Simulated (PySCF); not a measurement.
# C8H10Si (SMILES [SiH3]C1=C/C=C\C=C/C=C\1): what the fields show

The calculation's input:

```
{"job": {"kind": "nmr", "xc": "PBE0", "basis": "pcSseg-1", "pop": false}, "charge": 0, "multiplicity": 1}
Si     3.045078     0.174008     0.148284
C      1.150297     0.137834     0.067488
C      0.502393     1.301166     0.228205
C     -0.889667     1.749007     0.244978
C     -2.084850     1.168643     0.104869
C     -2.545116    -0.196117    -0.131987
C     -1.933473    -1.370661    -0.296003
C     -0.539714    -1.812639    -0.311740
C      0.650613    -1.226115    -0.170767
H      3.513644     1.538755     0.385399
H      3.583583    -0.330324    -1.118939
H      3.490455    -0.706920     1.232628
H      1.155842     2.153524     0.390567
H     -0.936987     2.820596     0.414799
H     -2.926117     1.850481     0.180947
H     -3.628410    -0.237677    -0.181464
H     -2.603223    -2.209416    -0.456869
H     -0.488126    -2.884162    -0.481369
H      1.483779    -1.919982    -0.249026
```

Command:

```sh
OMP_NUM_THREADS=1 python ens_run.py task.json out
```

Geometry: GFN2-xTB.

Computed with PBE0/pcSseg-1, SCF density, gas phase, non-relativistic in PySCF.

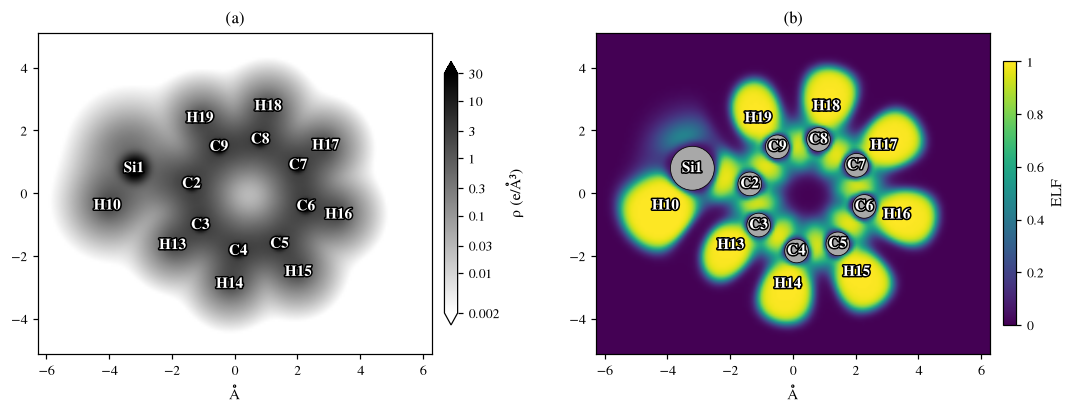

Figure 1. (a) total electron density; (b) electron localisation function on the plane of atoms C4, C5 and H15. Grey discs cover the atomic cores in the ELF map.

**What do the fields say about this system?**

The section cuts through Si, C and H sites. C–C (1.33 Å): ρ is about 2.3 e/Å³ halfway; the ELF peaks at about 0.95 between the atoms: a short, multiple covalent bond. C–Si (1.90 Å): ρ is about 0.93 e/Å³ halfway; the ELF peaks at about 0.95 between the atoms, as expected for localised, covalent bonding. C–H (1.09 Å): the density is about 2 e/Å³ at the midpoint; the ELF climbs to about 1 towards the hydrogen, as it does in any bond to H; an ordinary covalent bond to hydrogen. C–C (1.46 Å): the density is about 1.8 e/Å³ at the midpoint; the ELF peaks at about 0.95 between the atoms (localised, covalent bonding). Si–H (1.46 Å): ρ at the midpoint is about 0.8 e/Å³; the ELF climbs to about 1 towards the hydrogen.

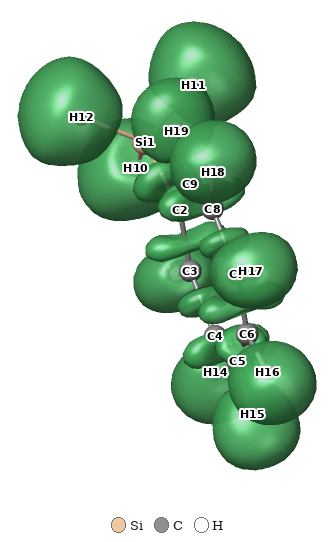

Figure 2. Isosurface of the ELF at 0.85 (green), seen at an oblique angle. Only the valence region is drawn (cores and ρ < 0.01 e/Å³ removed).

**Where are the electrons localised?**

The ELF exceeds this value in eight regions between bonded C–C atoms (shared pairs), one region between bonded C–Si atoms (shared pairs) and ten regions around hydrogen nuclei.

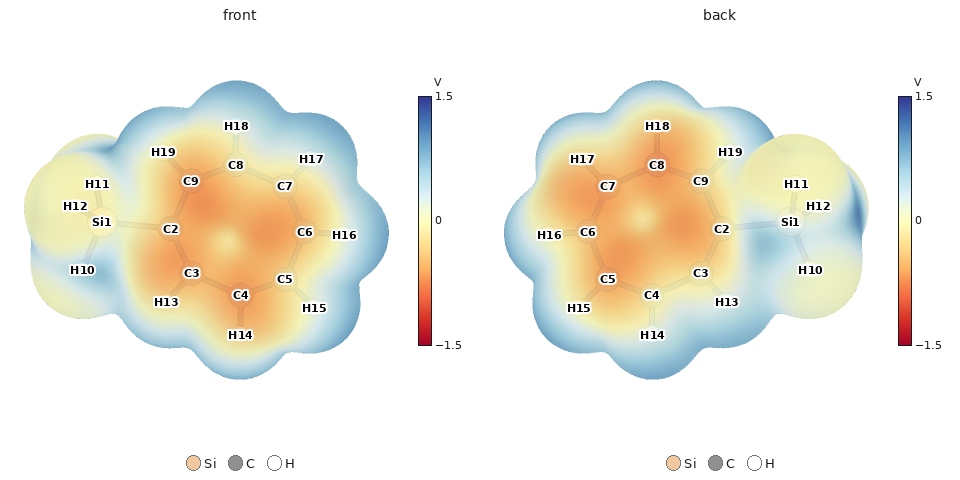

Figure 3. The molecular electrostatic potential painted on the density surface at 0.002 e/bohr³, seen from the front and from behind; the colour scale runs from red (negative) to blue (positive).

**Where is the surface potential most negative and most positive?**

The most negative region (about −0.7 V) lies over the π face of the C atoms, the most positive (about +1.0 V) over Si1.

**What dipole moment does the calculation give?**

Its dipole moment is 0.77 D.

The PBE0/pcSseg-1 NMR shielding run behind this (19 atoms in its input) took 39 s on one thread of Intel Xeon Platinum 8581C, with a peak memory of 0.97 GiB. The host was shared, so the time is rough.
